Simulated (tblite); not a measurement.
**Run report: C3H3Br, molecular dynamics (part 1 of 2)**

System: C3H3Br (3-bromopropyne).
Method: GFN2-xTB Langevin dynamics, gas phase (tblite 0.8.0).

It belongs to a series of runs on one base structure; here: H on C replaced by Br.

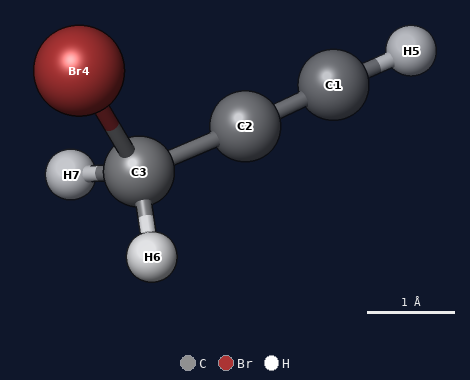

Figure 1. The structure as given in the input (ball-and-stick view, seen at a tilt; atoms are numbered from 1 in the order of the input).

## The input
```
{"job": {"kind": "md", "xc": "GFN2-xTB", "basis": "xTB", "temperature": 400, "steps": 2000, "every": 50}, "charge": 0, "multiplicity": 1}
C      1.595894    -0.599095     0.358475
C      0.468622    -0.299219     0.089417
C     -0.866650     0.124008    -0.224108
Br    -1.049787     2.087728    -0.044996
H      2.575836    -0.892845     0.589056
H     -1.594794    -0.308401     0.462799
H     -1.125787    -0.107271    -1.257721
```

The first line tells a small driver script what to run in tblite; the rest is the geometry in Å.

Command:
```bash
OMP_NUM_THREADS=1 python <driver script> task.json out
```

## The program's output
```
t/fs     T/K      E/eV
    0.0   323.6   -325.28028
   25.0   319.5   -325.11988
   50.0   220.4   -325.04774
   75.0   370.2   -325.09260
  100.0   434.4   -325.09725
  125.0   413.6   -324.84933
  150.0   659.8   -325.09712
  175.0   423.4   -325.04842
  200.0   321.5   -325.02496
  225.0   269.4   -325.01465
  250.0   405.5   -325.14118
  275.0   291.3   -325.05992
  300.0   344.7   -325.07888
  325.0   249.8   -325.09371
  350.0   237.5   -325.08892
  375.0   314.7   -325.12467
  400.0   297.6   -325.00280
  425.0   210.7   -324.89397
  450.0   428.8   -325.04784
  475.0   337.5   -325.11750
  500.0   222.2   -325.01542
  525.0   405.0   -324.94135
  550.0   421.3   -325.13212
  575.0   309.1   -325.03069
  600.0   342.2   -325.13476
  625.0   262.1   -325.11271
  650.0   218.2   -324.96813
  675.0   348.8   -325.02465
  700.0   480.4   -324.96205
  725.0   451.0   -325.01608
  750.0   218.1   -324.92469
  775.0   357.7   -325.15987
  800.0   429.0   -325.13069
  825.0   375.2   -325.17593
  850.0   215.5   -325.03173
  875.0   321.9   -325.14476
  900.0   228.6   -325.03085
  925.0   311.9   -325.08965
  950.0   376.4   -324.95798
  975.0   502.7   -325.01255
 1000.0   605.7   -324.91631
```

## Trajectory as extended XYZ (Å, eV, eV/Å), 41 frames, from step=0 to step=40
```
7
Properties=species:S:1:pos:R:3:forces:R:3 step=0 time_fs=0.0 energy=-325.28028 temperature=323.6
C     1.5959   -0.5991    0.3585    0.0020  -0.0004   0.0011
C     0.4686   -0.2992    0.0894    0.0012   0.0002  -0.0012
C    -0.8666    0.1240   -0.2241    0.0006   0.0021  -0.0009
Br   -1.0498    2.0877   -0.0450   -0.0009   0.0015   0.0009
H     2.5758   -0.8928    0.5891    0.0018  -0.0013   0.0014
H    -1.5948   -0.3084    0.4628   -0.0005  -0.0005  -0.0011
H    -1.1258   -0.1073   -1.2577   -0.0042  -0.0017  -0.0002
7
Properties=species:S:1:pos:R:3:forces:R:3 step=1 time_fs=25.0 energy=-325.11988 temperature=319.5
C     1.5299   -0.5362    0.4394    0.6333  -0.1570   0.1875
C     0.4534   -0.3161   -0.0135   -1.0091   0.2186   0.1183
C    -0.8878    0.0948   -0.2654   -0.1136   0.6811  -2.4081
Br   -1.0708    2.0664    0.0002    0.0738   0.0485  -0.0048
H     2.4864   -0.7786    0.7506    0.5846  -0.1665   0.0878
H    -1.6064   -0.2919    0.4240   -0.3761  -0.5731   0.1269
H    -1.1550   -0.0354   -1.3949    0.2071  -0.0516   1.8925
7
Properties=species:S:1:pos:R:3:forces:R:3 step=2 time_fs=50.0 energy=-325.04774 temperature=220.4
C     1.4873   -0.5461    0.4788    0.6578  -0.3933   0.3905
C     0.4008   -0.2770    0.0614   -0.5080  -0.2247  -0.1793
C    -0.9149    0.1285   -0.3535   -0.1899  -0.0268  -1.8345
Br   -1.0826    2.0471    0.0400   -0.0801   0.3793  -0.2330
H     2.4061   -0.8878    0.8918   -0.3890   0.2841  -0.3134
H    -1.7074   -0.2862    0.2738    0.1524  -0.3934  -0.3524
H    -1.1068   -0.0434   -1.5336    0.3567   0.3747   2.5221
7
Properties=species:S:1:pos:R:3:forces:R:3 step=3 time_fs=75.0 energy=-325.09260 temperature=370.2
C     1.4350   -0.5216    0.5071   -1.9798   0.3356  -0.4760
C     0.2801   -0.3367    0.2246    1.2596  -0.4963   0.3136
C    -0.9614    0.0959   -0.2616   -1.7098   0.6095  -1.5224
Br   -1.1196    2.0533    0.0590   -0.1785   0.2192   0.3007
H     2.3852   -0.7297    0.7817    1.5430  -0.3969   0.5114
H    -1.9073   -0.3700    0.1210    1.0161   0.2718  -0.0942
H    -0.9878    0.1187   -1.3928    0.0494  -0.5428   0.9670
7
Properties=species:S:1:pos:R:3:forces:R:3 step=4 time_fs=100.0 energy=-325.09725 temperature=434.4
C     1.3523   -0.5362    0.5296   -0.3182  -0.1808   0.2377
C     0.1655   -0.4255    0.3062    1.6488   0.0760  -0.2632
C    -1.0777    0.0372   -0.2285   -0.3398   0.7988   2.4193
Br   -1.1612    2.0471    0.0704    0.0442  -0.1244  -0.1708
H     2.3649   -0.7270    0.8560   -1.0611   0.0923  -0.2826
H    -1.9357   -0.2666    0.3948    0.2530  -0.2839  -0.5190
H    -1.1884   -0.0776   -1.2591   -0.2270  -0.3780  -1.4214
7
Properties=species:S:1:pos:R:3:forces:R:3 step=5 time_fs=125.0 energy=-324.84933 temperature=413.6
C     1.2197   -0.6198    0.6656    1.8421  -0.2102   0.5695
C     0.1115   -0.4949    0.3231   -4.3176   1.1576  -1.1481
C    -1.1889    0.0347   -0.0707    1.5318   0.8729   4.4629
Br   -1.2031    2.0090    0.0650    0.0928   0.2149   0.0701
H     2.1514   -0.9283    0.8708    2.0190  -0.5880   0.5659
H    -2.0044   -0.2633    0.5661   -0.1817  -0.3747   0.3985
H    -1.3801   -0.1358   -1.0131   -0.9864  -1.0725  -4.9189
7
Properties=species:S:1:pos:R:3:forces:R:3 step=6 time_fs=150.0 energy=-325.09712 temperature=659.8
C     1.1919   -0.7584    0.8108    0.3164   0.5883  -0.2169
C     0.0939   -0.4024    0.4437    1.6421  -0.7598   0.7657
C    -1.2157    0.0174    0.0716   -0.9556  -0.1508   2.0275
Br   -1.2788    1.9545    0.0189   -0.0804   0.5796  -0.0745
H     2.2567   -0.8854    1.0489   -1.6296  -0.0360  -0.2919
H    -2.0368   -0.2958    0.8011    1.0719   0.2629  -0.5591
H    -1.4885   -0.3416   -0.8692   -0.3647  -0.4841  -1.6509
7
Properties=species:S:1:pos:R:3:forces:R:3 step=7 time_fs=175.0 energy=-325.04842 temperature=423.4
C     1.2083   -0.7581    0.9160   -3.7072   1.0181  -1.0574
C     0.0699   -0.4565    0.5806    3.5813  -0.7455   1.3664
C    -1.2404   -0.0291    0.2924   -1.2334  -1.4262  -1.4544
Br   -1.3626    1.9129   -0.0218   -0.1210  -0.2329   0.0415
H     2.1174   -1.1214    1.1941    1.2207  -0.3900   0.2656
H    -1.9309   -0.3493    1.1072    0.2679   0.5298  -0.5591
H    -1.5187   -0.6076   -0.6905   -0.0083   1.2466   1.3973
7
Properties=species:S:1:pos:R:3:forces:R:3 step=8 time_fs=200.0 energy=-325.02496 temperature=321.5
C     1.1801   -0.7525    0.9648    3.7693  -0.4077   0.6635
C     0.0475   -0.5238    0.7417   -2.8191   1.1080  -0.9693
C    -1.3105   -0.0904    0.4521   -0.2213  -1.2580  -0.8419
Br   -1.4279    1.8784   -0.0728    0.0934  -1.0347   0.1959
H     2.2454   -0.8780    1.1622   -1.3863  -0.0853  -0.1943
H    -1.8711   -0.2165    1.3794   -0.2964   0.2758  -0.1870
H    -1.7956   -0.7489   -0.3931    0.8603   1.4018   1.3330
7
Properties=species:S:1:pos:R:3:forces:R:3 step=9 time_fs=225.0 energy=-325.01465 temperature=269.4
C     1.2061   -0.7363    0.8904   -3.1541   0.6641  -0.2628
C     0.0189   -0.5103    0.8158    0.5575   0.0138  -0.5292
C    -1.3722   -0.1383    0.6349    1.3257   0.0982  -2.5586
Br   -1.5016    1.8314   -0.1218    0.0413  -1.1382   0.5791
H     2.1712   -0.9986    0.9963    1.8480  -0.4630   0.2420
H    -1.8247   -0.1878    1.5570   -1.3278   0.3273   1.8293
H    -1.9251   -0.7322   -0.1446    0.7095   0.4978   0.7002
7
Properties=species:S:1:pos:R:3:forces:R:3 step=10 time_fs=250.0 energy=-325.14118 temperature=405.5
C     1.1557   -0.7734    0.8102   -0.5531   0.6610  -0.0803
C    -0.0034   -0.4064    0.8401    1.6992  -0.6185  -0.4689
C    -1.3918   -0.0008    0.7163    0.9880  -0.3810   0.2937
Br   -1.5403    1.7265   -0.1541   -0.0149   0.5742   0.0638
H     2.2301   -0.9534    0.7749   -1.4071   0.0739   0.1835
H    -1.8131   -0.0049    1.7106   -0.4465   0.3736   0.2106
H    -1.9384   -0.6383    0.0511   -0.2655  -0.6832  -0.2025
7
Properties=species:S:1:pos:R:3:forces:R:3 step=11 time_fs=275.0 energy=-325.05992 temperature=291.3
C     1.0809   -0.8314    0.7347   -0.8314   0.5452   0.2409
C     0.0024   -0.3168    0.8667    1.1076  -1.3506   0.2022
C    -1.3872   -0.0663    0.8491   -0.6798   1.1537   1.5925
Br   -1.5738    1.6110   -0.1537   -0.4717   0.3465  -0.0171
H     2.0621   -1.1451    0.7538    0.7894  -0.1424  -0.0850
H    -1.8474    0.0362    1.9006    0.6531   0.1207  -1.4149
H    -1.9075   -0.8150    0.3076   -0.5672  -0.6732  -0.5185
7
Properties=species:S:1:pos:R:3:forces:R:3 step=12 time_fs=300.0 energy=-325.07888 temperature=344.7
C     1.0362   -0.8998    0.6751    2.5076  -0.7875  -0.5946
C    -0.0264   -0.5257    1.0173   -2.2846   0.9187   0.2282
C    -1.3874   -0.1053    0.9316   -1.0836   0.3111   0.7925
Br   -1.5964    1.5600   -0.1474    0.0933  -0.2947  -0.2317
H     2.0171   -1.2127    0.4834    0.1409  -0.0614   0.1466
H    -1.8956    0.2376    1.8597    0.6434  -0.5639  -0.1835
H    -1.9705   -0.9325    0.4979   -0.0171   0.4778  -0.1574
7
Properties=species:S:1:pos:R:3:forces:R:3 step=13 time_fs=325.0 energy=-325.09371 temperature=249.8
C     0.9776   -0.8871    0.6740    0.4807  -0.5523   0.1596
C    -0.1815   -0.6587    0.9105    0.2289   0.3686   0.4016
C    -1.4928   -0.0992    1.1162   -0.4530  -0.4589  -2.1814
Br   -1.6195    1.5443   -0.1478   -0.1005  -0.5597   0.3866
H     1.9857   -1.2708    0.5543   -1.1523   0.4678   0.0275
H    -1.7766    0.3306    2.0409    0.2699   0.1251   0.9738
H    -2.3018   -0.7954    0.7564    0.7263   0.6094   0.2324
7
Properties=species:S:1:pos:R:3:forces:R:3 step=14 time_fs=350.0 energy=-325.08892 temperature=237.5
C     0.8939   -0.8669    0.6522   -3.9851   0.8953   0.8301
C    -0.2735   -0.6271    0.9078    1.7816  -0.3699  -0.5268
C    -1.5489    0.0060    1.0984   -0.5824  -0.0482  -0.2437
Br   -1.6764    1.5306   -0.1195   -0.0391   0.4859  -0.4785
H     1.8362   -1.1675    0.4879    1.9276  -0.6862  -0.3310
H    -1.6069    0.4819    2.0638   -0.0154  -0.0827   0.5875
H    -2.4935   -0.5454    0.8949    0.9128  -0.1942   0.1624
7
Properties=species:S:1:pos:R:3:forces:R:3 step=15 time_fs=375.0 energy=-325.12467 temperature=314.7
C     0.8543   -0.9016    0.6356    3.4552  -1.1228  -0.7921
C    -0.2605   -0.5744    0.8393   -1.6000  -0.0229   0.2500
C    -1.5775   -0.0637    1.0880    0.7806   0.5862   0.1820
Br   -1.7382    1.5130   -0.0694   -0.3451   0.3604  -0.2039
H     1.8774   -1.2346    0.4049   -1.5460   0.5051   0.4052
H    -1.5451    0.3301    2.1101   -0.6423  -0.2014  -0.0566
H    -2.3825   -0.7362    0.8274   -0.1025  -0.1045   0.2154
7
Properties=species:S:1:pos:R:3:forces:R:3 step=16 time_fs=400.0 energy=-325.00280 temperature=297.6
C     0.8168   -0.9760    0.5184   -1.6617   0.4278   0.5015
C    -0.3009   -0.7167    0.8471   -0.1458   0.4298   0.3415
C    -1.6441   -0.2419    1.0868    1.0383  -0.1870  -0.3661
Br   -1.7962    1.4433   -0.0308   -0.2339  -0.2694   0.6869
H     1.7494   -1.1740    0.2242    2.2002  -0.6324  -0.5847
H    -1.8433   -0.1359    2.1685   -0.2202   0.3438  -0.7943
H    -2.2314   -0.9603    0.5433   -0.9770  -0.1126   0.2153
7
Properties=species:S:1:pos:R:3:forces:R:3 step=17 time_fs=425.0 energy=-324.89397 temperature=210.7
C     0.8033   -1.0357    0.3694    0.3958  -0.4731   0.7733
C    -0.2806   -0.8120    0.8628   -0.2021   0.6542  -1.2568
C    -1.6854   -0.2969    0.9386    2.0547  -0.6928   2.0385
Br   -1.8637    1.3850    0.0008   -0.2389  -0.0476  -0.5299
H     1.8314   -1.3898    0.2530   -1.3243   0.4930   0.0729
H    -1.8001    0.0465    2.0221   -0.3669  -0.8713  -1.1257
H    -2.3028   -1.1567    0.6320   -0.3183   0.9376   0.0276
7
Properties=species:S:1:pos:R:3:forces:R:3 step=18 time_fs=450.0 energy=-325.04784 temperature=428.8
C     0.8216   -1.1268    0.3767   -0.8955   0.6387  -0.2773
C    -0.2736   -0.6580    0.5870    0.9331  -1.2020   0.2325
C    -1.6649   -0.3652    0.8983    1.3046   0.2327   0.0042
Br   -1.9346    1.3594   -0.0351   -0.5684  -0.0147  -0.0580
H     1.7624   -1.3793   -0.0339   -0.1542   0.0652   0.3419
H    -1.7770   -0.1350    1.9769   -0.2994  -0.4270  -0.6333
H    -2.2434   -1.1964    0.4642   -0.3201   0.7071   0.3899
7
Properties=species:S:1:pos:R:3:forces:R:3 step=19 time_fs=475.0 energy=-325.11750 temperature=337.5
C     0.9151   -1.1808    0.3755   -0.6667   0.4666   0.2238
C    -0.2115   -0.7706    0.4735    1.4934  -0.1500   0.2579
C    -1.5367   -0.3206    0.7307    0.2869  -0.1775  -0.4132
Br   -2.0045    1.3518   -0.0896    0.0218   1.0043  -0.2258
H     1.9230   -1.4514    0.3929    0.1523  -0.1866  -0.2515
H    -1.7238   -0.2664    1.7837   -0.2052   0.0876   0.5781
H    -2.1727   -0.9886    0.2153   -1.0826  -1.0444  -0.1693
7
Properties=species:S:1:pos:R:3:forces:R:3 step=20 time_fs=500.0 energy=-325.01542 temperature=222.2
C     1.0334   -1.1474    0.3848    2.2077  -0.9482  -0.4430
C    -0.1030   -0.8459    0.4927   -1.6645   0.6000  -0.7507
C    -1.4672   -0.4847    0.5719   -0.1219   1.1511  -0.0773
Br   -2.0578    1.3999   -0.1661    0.5767  -0.9493   0.3449
H     1.9654   -1.6079    0.2122    0.0223   0.2986   0.2364
H    -1.6449   -0.4235    1.6150   -0.8335   0.2670   1.0027
H    -2.1464   -1.1354    0.0646   -0.1868  -0.4192  -0.3131
7
Properties=species:S:1:pos:R:3:forces:R:3 step=21 time_fs=525.0 energy=-324.94135 temperature=405.0
C     1.0675   -1.1389    0.2996   -2.2281   1.1546   0.2505
C    -0.0620   -0.7304    0.4858    0.7617  -0.4863  -0.9028
C    -1.4782   -0.4988    0.5448   -0.1485   0.2888  -0.1680
Br   -2.1194    1.4067   -0.2477    0.6437  -1.1832   0.7572
H     2.0758   -1.1909    0.1143    0.9688  -0.3471   0.0328
H    -1.7659   -0.5798    1.6032   -0.4335   0.4146  -0.5136
H    -2.0680   -1.1377   -0.1390    0.4360   0.1587   0.5439
```

Cost: the tblite run behind this (7 atoms in its input) took 4.5 s (wall time) on one thread of Intel Xeon Platinum 8581C, with a peak memory of 0.18 GiB. The host was shared, so the time is rough.
